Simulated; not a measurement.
# Band gap of MoS2/WS2 (heterobilayer) from density functionals to GW, part 2 of 2

Wanted: a ladder of band gaps for MoS2/WS2 (heterobilayer), from density functionals to G0W0.

Density functionals, hybrids and G0W0, plane waves, PAW. Known limits of the many-body steps: finite bands, screening cutoff and k mesh; no spin-orbit coupling in G0W0.

So far. Step 4 (HSE06 on the 9×9×1 mesh): Over mesh and listed points the gap is 1.679 eV, from k = Γ to k = (0.167, 0.167, 0.000). The least direct gap found is 2.161 eV, at k = (0.333, 0.333, 0.000). On the 9×9×1 mesh alone the same run gives 1.705 eV, so that mesh misses an edge of HSE06: 1.705 − 1.679 = +0.026 eV. HSE06 against PBEsol: 1.679 − 1.079 = +0.600 eV, with the same mesh, files and cutoff, and both edges at the same k points.

In doubt: masses and optical values from hybrid runs of this build are listed as unsure (step 6), which bears on the screening that GW takes from such a start.

## 6. G0W0@HSE06, 9×9×1 mesh, 312 empty bands, screening to 54 eV

This step: G0W0 on HSE06, plane waves, PAW.

File input.yaml:

```yaml
crystal:
  lattice:
    - [3.1162077438, 0.0, 0.0]
    - [-1.5581038719, 2.6987150696, 0.0]
    - [0.0, 0.0, 41.2]
  atoms:
    - { symbol: Mo, position: [0.3333333333, 0.6666666667, 0.428487749] }
    - { symbol: S, position: [0.6666666667, 0.3333333333, 0.4664047126] }
    - { symbol: S, position: [0.6666666667, 0.3333333333, 0.3905527484] }
    - { symbol: W, position: [0.6666666667, 0.3333333333, 0.5712390979] }
    - { symbol: S, position: [0.3333333333, 0.6666666667, 0.6094472516] }
    - { symbol: S, position: [0.3333333333, 0.6666666667, 0.5330444421] }
  periodic: [true, true, false]
kpoints:
  mp_grid: { grid: [9, 9, 1] }
hamiltonian:
  xc: hse06
scf:
  occupations: { method: fixed }
gw:
  n_empty_bands: 312
  ecut_chi: 54
  qp_bands: [v2, c2]
  qp_kpoints: band_edges
  screening: { model: contour_deformation }
```

Command:

```console
$ dft run input.yaml --threads 3 --pin off --max-ram 92160MiB --backend cuda --events-out ev --progress --plain --runs-dir out --devices 1 --max-vram 13GiB  # rebuilt from the run's record
```

Numbers of over 12 decimals in the logs are rounded to 6 here.

The program printed:

```text
GPUs: using 1 of 1 available (devices: 1).
[...]
GPU FFT provider: cuFFT
GPU libraries: cuBLAS 13.8.2, cuFFT 12.4.0, cuSOLVER 12.3.4
Crystal: 6 atoms, lattice volume = 346.482 Å³
Basis set: ecut = 420 eV, 6725 PW (Γ)
Bands: 32, of which v1, the nominal top of the filled ones, is band 26 counted from 1 (25 counted from 0)
Symmetry: 6 space group operations
[...]
k-points: 12 of 81 (time reversal used)
[...]
1    27     -2.8894   -13.3835    -3.5700   -17.5586  0.7637    -2.2774    -2.2843  root
     1    28     -2.8115   -13.6492    -3.7620   -18.0544  0.7720    -2.1613    -2.1683  root
[...]
11    25     -6.3493   -18.9584     0.6710   -18.6790  0.7700    -5.9592    -5.9577  root
    11    26     -6.0773   -18.8430     0.6889   -18.4359  0.7813    -5.7963    -5.7955  root
    11    27     -3.9161   -16.0880    -3.2773   -20.1420  0.7658    -3.1306    -3.1394  root
    11    28     -3.4901   -15.7497    -3.2307   -19.6290  0.7830    -2.8359    -2.8414  root
[key lines of the parts left out:]
Free energy (F): -18959.159573 eV
Fermi energy:    -5.621167 eV
```

Elapsed: 2.3 min, on 1 × NVIDIA H100 80GB HBM3 (shared by 6 runs) with 3 threads of AMD EPYC 7R13 (Zen 3), shared host; peak memory 2.8 GiB.

This step gave:

| Property | Result |
| --- | --- |
| bands summed | 338 |
| plane waves in the screening matrix | 283 |
| G0W0 gap over the corrected points | 2.015 eV |
| k of the valence top | 0, 0, 0 |
| k of the conduction bottom | 0.1111, 0.2222, 0 |
| starting gap on the mesh | 1.705 eV |
| Z at the valence top | 0.7790 |
| Z at the conduction bottom | 0.7774 |
| least direct G0W0 gap over the corrected points | 2.656 eV |

Over 10 of 12 irreducible mesh points the G0W0 gap is 2.015 eV, from k = Γ to k = (0.111, 0.222, 0.000). The HSE06 gap of this run on the mesh is 1.705 eV. Other states bound it: the two that bound the G0W0 gap lie 1.773 eV apart in HSE06, so state for state the correction is 2.015 − 1.773 = +0.242 eV, while gap against gap it is 2.015 − 1.705 = +0.310 eV. G0W0@HSE06 against G0W0@PBEsol with 697 bands: 2.015 − 1.817 = +0.198 eV. The runs also differ in empty bands (671 and 312) and screening cutoff (eV) (90.0 and 54), so how much of this comes from the start alone is not known.

## 7. Gap and time by level

Each gap is the least one over the points named; times are wall times on shared hosts, not benchmarks. A G0W0 time includes the run's own self-consistent start. Runs with listed points see these and the mesh alone, so an edge that moves elsewhere is missed. Rows marked * are further runs, not shown as steps, whose inputs differ from the G0W0 step on the same start in the columns given; solver thresholds can differ too.

```tsv
level	mesh	files, cutoff	bands summed, screening	points	gap (eV)	valence top	conduction bottom	least direct gap (eV)	time
PBEsol	9×9×1	soft_2 PAW, 420 eV	-	mesh and path	1.079	Γ	(0.167, 0.167, 0.000)	1.704	13 s
PBEsol+SOC	9×9×1	soft_2 PAW, 420 eV	-	mesh and listed points	1.038	Γ	(0.167, 0.167, 0.000)	1.511	10 s
HSE06	9×9×1	soft_2 PAW, 420 eV	-	mesh and listed points	1.679	Γ	(0.167, 0.167, 0.000)	2.161	54 s
G0W0@PBEsol*	9×9×1	soft_2 PAW, 420 eV	304, 50 eV	10 of 12 irreducible mesh points	1.757	Γ	(0.111, 0.222, 0.000)	2.501	52 s
G0W0@PBEsol	9×9×1	soft_2 PAW, 420 eV	697, 90 eV	10 of 12 irreducible mesh points	1.817	Γ	(0.111, 0.222, 0.000)	2.486	3.4 min
G0W0@HSE06	9×9×1	soft_2 PAW, 420 eV	338, 54 eV	10 of 12 irreducible mesh points	2.015	Γ	(0.111, 0.222, 0.000)	2.656	2.3 min
```

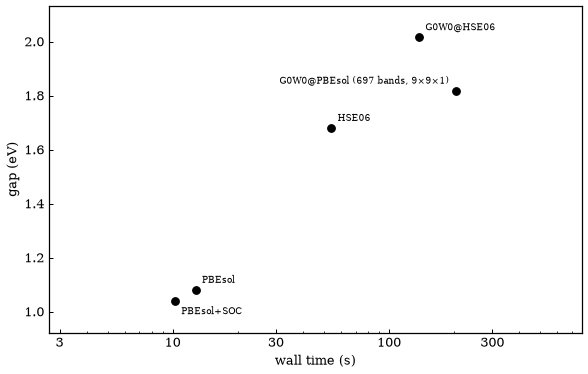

Gap against wall time for the runs shown as steps.

## 8. Summary of results

```yaml
pbesol_over_mesh_and_path: 1.079 eV
pbesol_soc_over_mesh_and_listed_points: 1.038 eV
hse06_over_mesh_and_listed_points: 1.679 eV
g0w0_pbesol_697_bands_9x9x1_over_10_of_12_irreducible_mesh_points: 1.817 eV
g0w0_hse06_over_10_of_12_irreducible_mesh_points: 2.015 eV
known_limits: finite bands, screening cutoff and k mesh; no spin-orbit coupling in G0W0
```

The rows run from 1.038 eV (PBEsol+SOC) to 2.015 eV (G0W0@HSE06). They differ in bands and screening cutoff of G0W0 and the points over which the gap was sought as well as in level, so only pairs that share these are like for like. PBEsol+SOC against PBEsol: 1.038 − 1.079 = −0.041 eV, with the same mesh, set of files (read in its fully relativistic form for the spin-orbit run) and cutoff, and both edges at the same k points. The spin-orbit run sees mesh and listed points alone, so its gap is an upper bound: the coupling can move an edge off these points, the more so as this crystal has no centre of inversion, and the change over the zone, its sign included where it is small, is not known. HSE06 against PBEsol: 1.679 − 1.079 = +0.600 eV, with the same mesh, files and cutoff, and both edges at the same k points. G0W0@PBEsol (697 bands, 9×9×1) moves the gap of its own start on the mesh by 1.817 − 1.169 = +0.648 eV, between the same two levels. Over mesh and path, PBEsol puts the conduction bottom at k = (0.167, 0.167, 0.000), where no G0W0 correction was computed. The G0W0 gap over the whole zone is therefore not known from this run; at its settings it can only be equal to or under the 1.817 eV found, and no correction is carried over from another point. For the start itself the gap is 1.079 eV over mesh and path and 1.169 eV on the mesh of the G0W0 run. G0W0@HSE06 moves the gap of its own start on the mesh by 2.015 − 1.705 = +0.310 eV, with other states at the edges (they lie 1.773 eV apart at the start). Over mesh and listed points, HSE06 puts the conduction bottom at k = (0.167, 0.167, 0.000), where no G0W0 correction was computed. The G0W0 gap over the whole zone is therefore not known from this run; at its settings it can only be equal to or under the 2.015 eV found, and no correction is carried over from another point. For the start itself the gap is 1.679 eV over mesh and listed points and 1.705 eV on the mesh of the G0W0 run. What spin-orbit coupling does to the G0W0 levels was not computed, so no sum with the G0W0 gap is formed. For G0W0@PBEsol: from 304 bands and 50 eV to 697 bands and 90 eV the gap moves by 1.817 − 1.757 = +0.060 eV; bands and screening cutoff rise together, so their parts are not told apart. Two runs can't test a law of convergence, so the limit is not known. The other G0W0 rows are shown at one basis each (338 bands), so their distance from the limit is not known here. For G0W0@PBEsol (697 bands, 9×9×1): the program's warnings for this run: eigensolver not converged. The G0W0 runs are scalar-relativistic. No pair of G0W0 runs that differ in the mesh alone is shown (9×9×1 is a supercell whose nearest images lie 28 Å apart), so the error from the mesh is not known here. G0W0 is shown with one set of atomic data (soft_2 PAW), so the error from the files is not known here.

[Paths, hosts, dates, memory and timing lines, banners, echoed tables and standing remarks are left out of the program output.]

[Logs are printed without paths, hosts, clocks, repeated set-up lines and the standing remarks that a program may print on its own settings, such as how far it seeks lower states.]

[Runs of the session that timed out or met a known fault of the program may be left out.]

[Cells called generated may have been cut or substituted from an entry of the Crystallography Open Database or the Materials Project.]

[Hosts, paths, dates, database ids (printed as entryN), source tags and the programs' standing remarks are cut or masked in the printed files.]
